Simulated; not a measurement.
C₂H₄FGeNO: molecular dynamics

C₂H₄FGeNO, set up with RKS PBE, rpa/def2-SVP.

The geometry comes from this level: PBE0-D4/def2-TZVP.

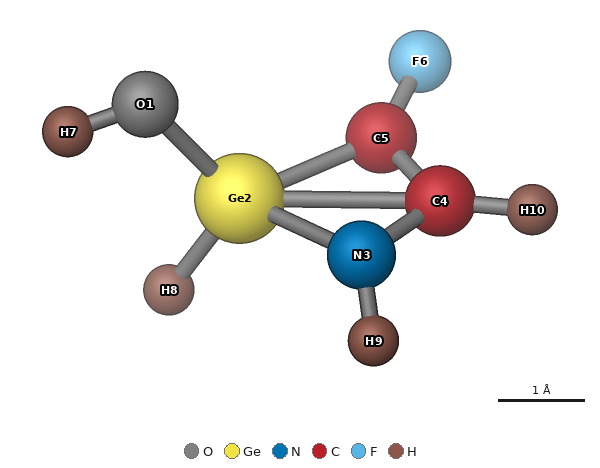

**Figure 1.** The structure as given in the input (ball-and-stick view, seen at a tilt; atoms are numbered from 1 in the order of the input). Sticks mark near contacts.

### Input
```yaml
crystal:
  periodic: [false, false, false]
  atoms:
    - {symbol: O, position_ang: [-1.742807, -1.526341, -0.118461]}
    - {symbol: Ge, position_ang: [-0.267570, -0.645648, -0.522537]}
    - {symbol: N, position_ang: [0.862353, -0.265841, 0.958782]}
    - {symbol: C, position_ang: [0.679485, 1.124825, 0.701820]}
    - {symbol: C, position_ang: [-0.236441, 1.268070, -0.266882]}
    - {symbol: F, position_ang: [-0.844349, 2.372957, -0.682451]}
    - {symbol: H, position_ang: [-1.807896, -2.371134, -0.568884]}
    - {symbol: H, position_ang: [0.414203, -1.335500, -1.719043]}
    - {symbol: H, position_ang: [1.833503, -0.559201, 0.938383]}
    - {symbol: H, position_ang: [1.192418, 1.886514, 1.282370]}
basis:
  gaussian: {orbitals: def2-SVP}
hamiltonian: {xc: {name: PBE}}
correlation: {method: rpa}
md: {timestep: 0.5 fs, n_steps: 30, ensemble: nvt_langevin, temperature: 1000, initial_velocities: maxwell_boltzmann, friction: 0.01, seed: 308}
```

Launched with:
```bash
dft run in.yaml --threads 4 --pin off --events-out ev --progress --plain --max-ram 10444MiB
```

### Output
```
Error: forces are implemented only for Hartree–Fock and Kohn–Sham states of molecules, for MP2, coupled cluster and FCI on these and for active spaces without a correction or with SC-NEVPT2: ask for no forces
```

### Outcome

| quantity | value |
| --- | --- |
| outcome | refused by the program |
| hardware | 4 threads of Arm Neoverse V1, 23 GiB of memory available, shared host |

The program refused the input: “forces are implemented only for Hartree–Fock and Kohn–Sham states of molecules, for MP2, coupled cluster and FCI on these and for active spaces without a correction or with SC-NEVPT2: ask for no forces”

Time and hardware: the run behind this (10 atoms in its input) lasted 0.05 s of wall time on 4 threads of Arm Neoverse V1. The machine was shared, and the program was a development build.
